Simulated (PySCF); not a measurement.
# FeH6O6 (-3): ligand-field states

Wanted: ligand-field states for FeH6O6 (-3).

Programs: PySCF 2.14.0, with routines of our own; each step states its level. All values are computed. Atoms count from 0.

### 1 The starting structure

13 atoms, charge -3, states of the metal's open shell are computed; geometry from: model geometry, bond lengths from ionic radii.

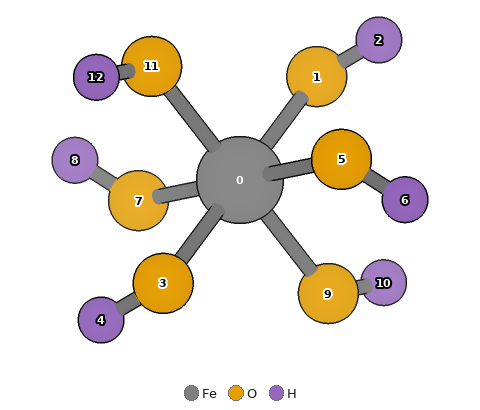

The starting geometry (iron grey, oxygen amber, hydrogen purple); sticks join atoms by distance alone.

### 2 Ligand-field states: state-averaged CASSCF in water

The job: settings as JSON, then the geometry in Å.

```
{"job": {"kind": "lf", "basis": {"metal": "x2c-TZVPall", "ligand": "x2c-SVPall"}, "nevpt": true, "solvent": "water"}, "charge": -3, "metal": "Fe", "open_shell": "d5"}
Fe     0.000000     0.000000     0.000000
O      0.000000     0.000000     1.975000
H      0.800000     0.000000     2.515000
O      0.000000     0.000000    -1.975000
H     -0.800000     0.000000    -2.515000
O      1.975000     0.000000     0.000000
H      2.515000     0.800000     0.000000
O     -1.975000     0.000000     0.000000
H     -2.515000    -0.800000     0.000000
O      0.000000     1.975000     0.000000
H      0.000000     2.515000     0.800000
O     -0.000000    -1.975000     0.000000
H     -0.000000    -2.515000    -0.800000
```

With the program's defaults for keys left out, this is: state-averaged CASSCF of the metal d shell, SC-NEVPT2 on the averaged canonical orbitals, state-interaction spin-orbit coupling.

Launch:

```console
$ OMP_NUM_THREADS=1 python lf_run.py task.json out
```

The driver reads the jobs from task.json and runs them one after another.

The log of the run:

```text
basis functions 162, electrons 83, active (5e, 5o)
stage 1: DIIS on the effective Fock matrix, level shift 0.30
cycle   1  E = -1713.9471271378  dE = -1.714e+03  max|g| = 4.051e+00
cycle   2  E = -1721.4397898437  dE = -7.493e+00  max|g| = 1.992e+00
cycle   3  E = -1723.6007924838  dE = -2.161e+00  max|g| = 1.158e+00
cycle   4  E = -1724.0048088189  dE = -4.040e-01  max|g| = 1.121e-01
cycle   5  E = -1724.0256944378  dE = -2.089e-02  max|g| = 1.336e-01
cycle   6  E = -1724.0384373809  dE = -1.274e-02  max|g| = 6.567e-02
cycle   7  E = -1724.0536826158  dE = -1.525e-02  max|g| = 5.059e-02
cycle   8  E = -1723.9564134197  dE =  9.727e-02  max|g| = 2.722e-01
cycle   9  E = -1723.2394343530  dE =  7.170e-01  max|g| = 8.357e-01
cycle  10  E = -1721.7766795644  dE =  1.463e+00  max|g| = 1.305e+00
cycle  11  E = -1720.2004314785  dE =  1.576e+00  max|g| = 1.631e+00
cycle  12  E = -1719.5246742190  dE =  6.758e-01  max|g| = 2.151e+00
cycle  13  E = -1719.3740864144  dE =  1.506e-01  max|g| = 2.041e+00
cycle  14  E = -1719.2953467514  dE =  7.874e-02  max|g| = 2.086e+00
cycle  15  E = -1718.9595334542  dE =  3.358e-01  max|g| = 2.098e+00
stage 2: quasi-Newton rotations from the point of smallest gradient
cycle  17  E = -1724.0590253454  dE = -5.343e-03  max|g| = 1.636e-02
cycle  18  E = -1724.0593152414  dE = -2.899e-04  max|g| = 1.640e-02
cycle  19  E = -1724.0594861244  dE = -1.709e-04  max|g| = 1.521e-03
cycle  20  E = -1724.0594897142  dE = -3.590e-06  max|g| = 2.900e-04
cycle  21  E = -1724.0594903345  dE = -6.202e-07  max|g| = 1.991e-04
cycle  22  E = -1724.0594904104  dE = -7.590e-08  max|g| = 6.687e-05
cycle  23  E = -1724.0594904192  dE = -8.848e-09  max|g| = 9.707e-06
converged average energy = -1724.0594904192

 mult deg   label        CASSCF/cm-1   NEVPT2/cm-1
   6   1   6Ag                 0.0           0.0
   4   2   4Eg             23646.1       16662.0
   4   1   4Ag             23745.6       16823.5
   2   2   2Eg             30452.3       18851.5
   2   1   2Ag             30876.8       19517.2
   4   1   4Ag             29445.1       23373.8
   4   2   4Eg             29871.3       23946.8
   4   1   4Ag             32861.5       30223.2
   4   2   4Eg             33261.1       30558.1
   2   1   2Ag             39057.3       31936.9
   2   2   2Eg             39072.0       31983.5
   2   1   2Ag             39274.7       32162.4
   4   2   4Eg             38720.3       33537.8
   2   1   2Ag             41043.3       33903.9
   4   1   4Ag             39081.1       34042.2
   2   2   2Eg             41395.1       34316.6
   4   2   4Eg             41205.1       36495.3
   2   2   2Eg             43483.3       36879.0
   2   1   2Ag             50116.8       41332.5
   2   2   2Eg             49383.2       41481.7
   2   1   2Ag             46839.8       43720.4
   2   2   2Eg             50449.5       43750.7
   4   1   4Ag             46163.0       43788.1
   2   1   2Ag             53874.4       45200.4
   4   2   4Eg             47004.5       45207.0
   2   2   2Eg             49902.8       45336.0
   2   1   2Ag             49952.1       45479.8
   2   2   2Eg             54231.8       46127.4
   4   1   4Ag             54754.3       47766.1
   2   1   2Ag             57241.3       48960.8
   2   2   2Eg             58125.8       51667.7
   2   2   2Eg             57527.8       51917.0
   2   1   2Ag             57591.3       52053.3
   2   2   2Eg             60387.1       52388.5
   4   2   4Eg             58160.1       53037.0
   2   1   2Ag             60888.7       53420.1
   4   1   4Ag             58757.8       54134.6
   2   1   2Ag             59254.6       54513.1
   2   2   2Eg             61041.4       55264.5
   2   1   2Ag             60702.6       55523.4
   2   1   2Ag             69053.5       59133.6
   4   2   4Eg             62659.0       59584.2
   4   1   4Ag             62714.3       59636.5
   2   2   2Eg             65571.6       61081.9
   2   1   2Ag             66445.7       62411.9
   2   1   2Ag             66466.9       62681.9
   2   2   2Eg             66385.1       62733.2
   2   2   2Eg             68116.5       63027.2
   2   2   2Eg             66819.5       64047.9
   2   1   2Ag             68321.8       64477.8
   2   1   2Ag             69408.8       64816.3
   2   2   2Eg             81600.1       73221.3
   2   1   2Ag             82775.3       74280.5
   2   2   2Eg             86307.3       75058.2
   2   1   2Ag             75872.4       75119.9
   2   2   2Eg             83162.5       75128.5
   2   2   2Eg             76601.7       76285.1
   2   2   2Eg             89285.9       79849.3
   2   1   2Ag             89771.1       80639.5
   2   1   2Ag             91765.1       83628.3

spin-orbit levels / cm-1
      0.00  x2  6Ag 1.00
      0.26  x2  6Ag 1.00
      0.38  x2  6Ag 1.00
  16428.77  x2  4Eg 0.83 2Eg 0.08 4Ag 0.07
  16583.70  x2  4Eg 0.90 4Ag 0.07
  16623.33  x2  4Eg 0.74 4Ag 0.23
  16707.86  x2  4Eg 0.97
  16824.89  x2  4Ag 0.91 4Eg 0.08
  16847.30  x2  4Ag 0.63 4Eg 0.37
  18701.75  x2  2Eg 0.83 4Eg 0.08 2Ag 0.07
  19190.53  x2  2Eg 0.96
  19697.61  x2  2Ag 0.89 2Eg 0.08
  23374.54  x2  4Ag 0.98
  23397.61  x2  4Ag 0.99
  23914.11  x2  4Eg 0.98
  23953.90  x2  4Eg 0.99
  23986.81  x2  4Eg 0.99
  24017.08  x2  4Eg 1.00
  30150.94  x2  4Ag 0.92 2Eg 0.05
  30154.44  x2  4Ag 0.93
  30510.12  x2  4Eg 0.96
  30514.20  x2  4Eg 0.95
  30521.07  x2  4Eg 0.94 4Ag 0.04
  30525.73  x2  4Eg 0.98
  31949.33  x2  2Ag 0.79 2Eg 0.12
  31976.22  x2  2Eg 0.92 4Ag 0.04
  32104.05  x2  2Ag 0.64 2Eg 0.29
  32305.97  x2  2Eg 0.53 2Ag 0.29 2Ag 0.14
  33326.88  x2  4Eg 0.99
  33424.34  x2  4Eg 0.92 4Ag 0.07
```

Wall time 18 s (1 thread of Arm Neoverse V1, shared host); peak memory 0.43 GiB.

Key values:

| quantity | value |
| --- | --- |
| spin-orbit constant ζ | 438 cm⁻¹ |

Powder susceptibility:

| T (K) | χT (cm³ K/mol) | μ(eff) |
| --- | --- | --- |
| 2 | 4.380 | 5.92 |
| 5 | 4.383 | 5.92 |
| 10 | 4.383 | 5.92 |
| 20 | 4.384 | 5.92 |
| 30 | 4.384 | 5.92 |
| 50 | 4.384 | 5.92 |
| 75 | 4.384 | 5.92 |
| 100 | 4.384 | 5.92 |
| 150 | 4.384 | 5.92 |
| 200 | 4.384 | 5.92 |
| 250 | 4.384 | 5.92 |
| 300 | 4.384 | 5.92 |

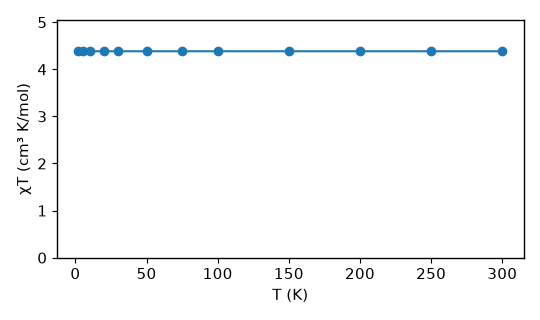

χT against temperature.

### 3 Ligand-field states: state-averaged CASSCF (axial bond length × 0.9) in water

The job: settings as JSON, then the geometry in Å.

```
{"job": {"kind": "lf", "basis": {"metal": "x2c-TZVPall", "ligand": "x2c-SVPall"}, "nevpt": true, "solvent": "water", "reuse": true}, "charge": -3, "metal": "Fe", "open_shell": "d5"}
Fe     0.000000     0.000000     0.000000
O      0.000000     0.000000     1.777500
H      0.800000     0.000000     2.317500
O      0.000000     0.000000    -1.777500
H     -0.800000     0.000000    -2.317500
O      1.975000     0.000000     0.000000
H      2.515000     0.800000     0.000000
O     -1.975000     0.000000     0.000000
H     -2.515000    -0.800000     0.000000
O      0.000000     1.975000     0.000000
H      0.000000     2.515000     0.800000
O     -0.000000    -1.975000     0.000000
H     -0.000000    -2.515000    -0.800000
```

Method: state-averaged CASSCF of the metal d shell, SC-NEVPT2 on the averaged canonical orbitals, state-interaction spin-orbit coupling.

The log of the run:

```text
basis functions 162, electrons 83, active (5e, 5o)
start from the orbitals of the previous structure
stage 1: DIIS on the effective Fock matrix, level shift 0.30
cycle   1  E = -1721.2675646612  dE = -1.721e+03  max|g| = 2.983e+00
cycle   2  E = -1723.7831211377  dE = -2.516e+00  max|g| = 3.402e-01
cycle   3  E = -1723.8958204975  dE = -1.127e-01  max|g| = 2.971e-01
cycle   4  E = -1723.9632261712  dE = -6.741e-02  max|g| = 1.238e-01
cycle   5  E = -1723.9626488751  dE =  5.773e-04  max|g| = 2.210e-01
cycle   6  E = -1723.8717836880  dE =  9.087e-02  max|g| = 2.740e-01
cycle   7  E = -1723.7195676582  dE =  1.522e-01  max|g| = 4.840e-01
cycle   8  E = -1723.6524556492  dE =  6.711e-02  max|g| = 5.263e-01
cycle   9  E = -1723.5600201644  dE =  9.244e-02  max|g| = 6.331e-01
cycle  10  E = -1723.3897902523  dE =  1.702e-01  max|g| = 7.391e-01
cycle  11  E = -1723.1248660706  dE =  2.649e-01  max|g| = 7.530e-01
cycle  12  E = -1722.7270059882  dE =  3.979e-01  max|g| = 8.455e-01
cycle  13  E = -1722.3641875304  dE =  3.628e-01  max|g| = 1.068e+00
cycle  14  E = -1722.2630408752  dE =  1.011e-01  max|g| = 9.123e-01
cycle  15  E = -1722.2761749269  dE = -1.313e-02  max|g| = 1.039e+00
stage 2: quasi-Newton rotations from the point of smallest gradient
cycle  17  E = -1724.0101831823  dE = -4.696e-02  max|g| = 6.547e-02
cycle  18  E = -1724.0137530809  dE = -3.570e-03  max|g| = 3.263e-02
cycle  19  E = -1724.0143495100  dE = -5.964e-04  max|g| = 3.066e-03
cycle  20  E = -1724.0143655097  dE = -1.600e-05  max|g| = 1.001e-03
cycle  21  E = -1724.0143685395  dE = -3.030e-06  max|g| = 5.759e-04
cycle  22  E = -1724.0143688495  dE = -3.101e-07  max|g| = 1.044e-04
cycle  23  E = -1724.0143688860  dE = -3.647e-08  max|g| = 6.090e-05
cycle  24  E = -1724.0143688905  dE = -4.444e-09  max|g| = 1.766e-05
cycle  25  E = -1724.0143688910  dE = -5.111e-10  max|g| = 5.261e-06
converged average energy = -1724.0143688910

 mult deg   label        CASSCF/cm-1   NEVPT2/cm-1
   6   1   6Ag                 0.0           0.0
   4   1   4Ag             17797.4        9816.9
   4   1   4Ag             18870.1       11635.5
   2   1   2Ag             24224.7       11834.1
   2   1   2Ag             25181.4       13509.9
   2   1   2Ag             25773.6       14381.2
   4   1   4Ag             23176.6       14730.5
   4   1   4Ag             23587.2       16832.1
   4   1   4Ag             29475.0       23801.7
   2   1   2Ag             33480.1       25210.4
   4   1   4Ag             30355.4       25423.1
   2   1   2Ag             34536.9       27011.1
   2   1   2Ag             35067.7       27333.2
   4   1   4Ag             31127.6       27410.9
   2   1   2Ag             36142.0       27707.9
   2   1   2Ag             37237.5       29500.3
   4   1   4Ag             32240.6       29566.9
   4   1   4Ag             32745.1       30045.0
   2   1   2Ag             37914.1       30825.2
   2   1   2Ag             39530.3       31306.9
   4   1   4Ag             37963.1       32627.4
   4   1   4Ag             37171.2       32717.0
   2   1   2Ag             40523.2       33252.3
   4   1   4Ag             38492.9       33328.3
   2   1   2Ag             43621.8       33410.7
   4   1   4Ag             39071.5       34116.4
   2   1   2Ag             41392.8       34394.6
   4   1   4Ag             40371.1       35634.7
   2   1   2Ag             47217.5       38408.7
   2   1   2Ag             46323.8       40934.2
   2   1   2Ag             46841.1       41278.0
   2   1   2Ag             47505.2       41530.5
   2   1   2Ag             48843.9       41922.1
   2   1   2Ag             45772.2       42243.5
   2   1   2Ag             50209.5       42987.4
   2   1   2Ag             49314.3       43190.1
   2   1   2Ag             49643.9       43383.9
   4   1   4Ag             45889.2       43698.1
   2   1   2Ag             52207.2       44646.9
   4   1   4Ag             47676.4       44893.2
   2   1   2Ag             52750.3       45863.6
   4   1   4Ag             48636.9       46004.1
   2   1   2Ag             52871.8       46042.9
   2   1   2Ag             54060.7       46664.0
   2   1   2Ag             55288.2       47920.2
   2   1   2Ag             56416.3       48771.7
   2   1   2Ag             56578.5       48847.1
   2   1   2Ag             57413.0       50114.4
   2   1   2Ag             58311.0       50775.5
   4   1   4Ag             57436.8       51441.9
   4   1   4Ag             57344.0       52158.5
   2   1   2Ag             58223.4       52286.7
   4   1   4Ag             58020.7       53097.1
   2   1   2Ag             59729.8       53480.8
   2   1   2Ag             60288.7       53628.2
   4   1   4Ag             58757.9       54495.2
   2   1   2Ag             63654.1       55282.0
   2   1   2Ag             61441.3       55787.7
   2   1   2Ag             62423.5       56978.5
   2   1   2Ag             61969.0       57396.6

spin-orbit levels / cm-1
      0.00  x2  6Ag 1.00
      4.26  x2  6Ag 1.00
      7.66  x2  6Ag 1.00
   9742.63  x2  4Ag 0.95 2Ag 0.04
   9831.99  x2  4Ag 0.98
  11528.55  x2  4Ag 0.85 2Ag 0.06 2Ag 0.06
  11662.58  x2  4Ag 0.96
  11871.00  x2  2Ag 0.83 4Ag 0.11 4Ag 0.04
  13561.53  x2  2Ag 0.85 4Ag 0.05 4Ag 0.04
  14472.49  x2  2Ag 0.90 4Ag 0.05 2Ag 0.03
  14775.54  x2  4Ag 0.99
  14815.97  x2  4Ag 0.92 2Ag 0.04 2Ag 0.03
  16883.15  x2  4Ag 0.99
  16921.80  x2  4Ag 0.98
  23812.56  x2  4Ag 0.99
  23827.02  x2  4Ag 1.00
  25166.87  x2  2Ag 0.95
  25424.80  x2  4Ag 0.98
  25449.87  x2  4Ag 0.97
  26916.78  x2  2Ag 0.80 4Ag 0.14 2Ag 0.03
  27315.31  x2  4Ag 0.68 2Ag 0.20 2Ag 0.07
  27382.31  x2  2Ag 0.75 4Ag 0.19
  27476.10  x2  4Ag 0.71 2Ag 0.15 2Ag 0.11
  27855.18  x2  2Ag 0.71 4Ag 0.26
  29326.37  x2  2Ag 0.52 4Ag 0.42
  29555.15  x2  4Ag 0.89 2Ag 0.06
  29766.55  x2  4Ag 0.61 2Ag 0.34 4Ag 0.04
  30076.33  x2  4Ag 0.95
  30152.80  x2  4Ag 0.92 2Ag 0.06
  30930.71  x2  2Ag 0.86 2Ag 0.06 4Ag 0.04
```

Run time: 15 s. Hardware: 1 thread of Arm Neoverse V1, shared host; peak memory 0.43 GiB.

Key values:

| quantity | value |
| --- | --- |
| spin-orbit constant ζ | 435 cm⁻¹ |

Powder susceptibility:

| T (K) | χT (cm³ K/mol) | μ(eff) |
| --- | --- | --- |
| 2 | 3.804 | 5.52 |
| 20 | 4.368 | 5.91 |
| 100 | 4.380 | 5.92 |
| 300 | 4.381 | 5.92 |

### 4 Ligand-field states: state-averaged CASSCF (axial bond length × 0.95) in water

The job, as its differences from that of step 3:

```diff
@@ -2,6 +2,6 @@
 Fe     0.000000     0.000000     0.000000
-O      0.000000     0.000000     1.777500
-H      0.800000     0.000000     2.317500
-O      0.000000     0.000000    -1.777500
-H     -0.800000     0.000000    -2.317500
+O      0.000000     0.000000     1.876200
+H      0.800000     0.000000     2.416200
+O      0.000000     0.000000    -1.876200
+H     -0.800000     0.000000    -2.416200
 O      1.975000     0.000000     0.000000
```

With the program's defaults for keys left out, this is: state-averaged CASSCF of the metal d shell, SC-NEVPT2 on the averaged canonical orbitals, state-interaction spin-orbit coupling.

The log of the run:

```text
basis functions 162, electrons 83, active (5e, 5o)
start from the orbitals of the previous structure
stage 1: DIIS on the effective Fock matrix, level shift 0.30
cycle   1  E = -1723.0370094468  dE = -1.723e+03  max|g| = 2.233e+00
cycle   2  E = -1724.0075292805  dE = -9.705e-01  max|g| = 1.641e-01
cycle   3  E = -1724.0340389656  dE = -2.651e-02  max|g| = 4.746e-02
cycle   4  E = -1723.9330882139  dE =  1.010e-01  max|g| = 3.233e-01
cycle   5  E = -1723.6398848019  dE =  2.932e-01  max|g| = 6.660e-01
cycle   6  E = -1722.9175713106  dE =  7.223e-01  max|g| = 9.060e-01
cycle   7  E = -1721.9850740593  dE =  9.325e-01  max|g| = 1.272e+00
cycle   8  E = -1721.2938115156  dE =  6.913e-01  max|g| = 1.383e+00
cycle   9  E = -1720.8645777966  dE =  4.292e-01  max|g| = 1.470e+00
cycle  10  E = -1720.5950256051  dE =  2.696e-01  max|g| = 1.570e+00
cycle  11  E = -1720.3860607327  dE =  2.090e-01  max|g| = 1.639e+00
cycle  12  E = -1720.2402871044  dE =  1.458e-01  max|g| = 1.788e+00
cycle  13  E = -1720.3404620649  dE = -1.002e-01  max|g| = 1.859e+00
cycle  14  E = -1720.6959728030  dE = -3.555e-01  max|g| = 1.728e+00
cycle  15  E = -1721.7090602457  dE = -1.013e+00  max|g| = 1.455e+00
stage 2: quasi-Newton rotations from the point of smallest gradient
cycle  17  E = -1724.0434882683  dE = -9.449e-03  max|g| = 2.294e-02
cycle  18  E = -1724.0443733826  dE = -8.851e-04  max|g| = 1.406e-02
cycle  19  E = -1724.0445582833  dE = -1.849e-04  max|g| = 1.511e-03
cycle  20  E = -1724.0445635259  dE = -5.243e-06  max|g| = 8.346e-04
cycle  21  E = -1724.0445650573  dE = -1.531e-06  max|g| = 2.013e-04
cycle  22  E = -1724.0445651444  dE = -8.717e-08  max|g| = 4.053e-05
cycle  23  E = -1724.0445651558  dE = -1.132e-08  max|g| = 1.473e-05
cycle  24  E = -1724.0445651564  dE = -6.239e-10  max|g| = 5.965e-06
converged average energy = -1724.0445651564

 mult deg   label        CASSCF/cm-1   NEVPT2/cm-1
   6   1   6Ag                 0.0           0.0
   4   1   4Ag             21225.2       13762.4
   4   1   4Ag             21659.7       14526.1
   2   1   2Ag             27751.1       15737.9
   2   1   2Ag             28116.8       16402.4
   4   1   4Ag             23691.6       16843.8
   2   1   2Ag             28533.3       17026.7
   4   1   4Ag             26976.3       19691.7
   4   1   4Ag             29527.7       23611.6
   4   1   4Ag             29963.5       24374.3
   2   1   2Ag             36753.7       29104.1
   4   1   4Ag             32763.3       29836.4
   2   1   2Ag             37186.3       29857.3
   4   1   4Ag             32628.4       29978.6
   2   1   2Ag             37591.5       30171.9
   4   1   4Ag             33046.5       30339.4
   2   1   2Ag             39098.2       31393.4
   2   1   2Ag             38752.8       31764.9
   2   1   2Ag             39600.0       32180.9
   4   1   4Ag             37994.7       33248.4
   4   1   4Ag             38491.7       33316.5
   4   1   4Ag             38775.4       33700.6
   2   1   2Ag             41111.7       34072.1
   2   1   2Ag             42035.0       34752.2
   4   1   4Ag             40557.1       35668.9
   2   1   2Ag             42510.3       35710.4
   4   1   4Ag             40870.0       36146.2
   2   1   2Ag             47000.8       37447.3
   2   1   2Ag             48643.9       42143.6
   2   1   2Ag             50039.7       42860.7
   2   1   2Ag             51557.2       42902.3
   2   1   2Ag             48695.2       43011.5
   2   1   2Ag             46475.7       43252.7
   2   1   2Ag             49098.5       43469.7
   2   1   2Ag             49281.4       43511.6
   2   1   2Ag             50297.4       43596.1
   4   1   4Ag             46220.4       43918.7
   2   1   2Ag             49515.0       44023.1
   4   1   4Ag             47351.0       45130.4
   2   1   2Ag             53503.2       45242.2
   4   1   4Ag             47907.8       45752.4
   2   1   2Ag             53778.8       45950.1
   2   1   2Ag             55960.9       48242.1
   4   1   4Ag             55303.1       48603.1
   2   1   2Ag             55942.4       49452.4
   2   1   2Ag             57320.1       50455.5
   2   1   2Ag             57523.2       50621.9
   2   1   2Ag             57258.4       50789.2
   2   1   2Ag             57655.6       51361.4
   2   1   2Ag             59514.9       51728.7
   4   1   4Ag             57856.3       52727.0
   2   1   2Ag             60123.7       53216.9
   4   1   4Ag             58371.4       53603.8
   2   1   2Ag             60510.9       53640.0
   2   1   2Ag             58967.6       53965.9
   4   1   4Ag             58872.2       54504.2
   2   1   2Ag             60762.6       54909.0
   2   1   2Ag             61200.0       55280.9
   2   1   2Ag             61395.2       56169.3
   2   1   2Ag             65283.2       58904.8

spin-orbit levels / cm-1
      0.00  x2  6Ag 1.00
      1.49  x2  6Ag 1.00
      2.54  x2  6Ag 1.00
  13658.95  x2  4Ag 0.92 2Ag 0.04
  13747.69  x2  4Ag 0.96
  14431.57  x2  4Ag 0.92 2Ag 0.04
  14549.21  x2  4Ag 0.96 4Ag 0.03
  15580.35  x2  2Ag 0.71 4Ag 0.10 2Ag 0.09
  16399.60  x2  2Ag 0.56 4Ag 0.24 2Ag 0.13
  16864.66  x2  4Ag 0.61 2Ag 0.25 2Ag 0.11
  17019.88  x2  4Ag 0.75 2Ag 0.10 2Ag 0.07
  17319.06  x2  2Ag 0.60 4Ag 0.29 2Ag 0.08
  19715.55  x2  4Ag 0.99
  19725.69  x2  4Ag 0.99
  23625.84  x2  4Ag 1.00
  23634.18  x2  4Ag 1.00
  24387.24  x2  4Ag 1.00
  24393.89  x2  4Ag 1.00
  28921.21  x2  2Ag 0.83 4Ag 0.06 2Ag 0.04
  29523.22  x2  2Ag 0.47 4Ag 0.32 4Ag 0.14
  29824.98  x2  4Ag 0.94
  29900.07  x2  4Ag 0.50 4Ag 0.44
  30009.36  x2  4Ag 0.69 4Ag 0.09 4Ag 0.07
  30090.80  x2  4Ag 0.39 4Ag 0.26 2Ag 0.17
  30182.80  x2  2Ag 0.87 4Ag 0.06
  30369.89  x2  4Ag 0.80 4Ag 0.07 2Ag 0.05
  30494.91  x2  4Ag 0.62 2Ag 0.23 4Ag 0.09
  31496.79  x2  2Ag 0.90 4Ag 0.04
  31874.93  x2  2Ag 0.90
  32262.84  x2  2Ag 0.94
```

Wall time 14 s (1 thread of Arm Neoverse V1, shared host); peak memory 0.44 GiB.

From this job:

| quantity | value |
| --- | --- |
| spin-orbit constant ζ | 437 cm⁻¹ |

Powder susceptibility:

| T (K) | χT (cm³ K/mol) | μ(eff) |
| --- | --- | --- |
| 2 | 4.254 | 5.83 |
| 20 | 4.381 | 5.92 |
| 100 | 4.383 | 5.92 |
| 300 | 4.383 | 5.92 |

(Continued in part 2 of 2.)
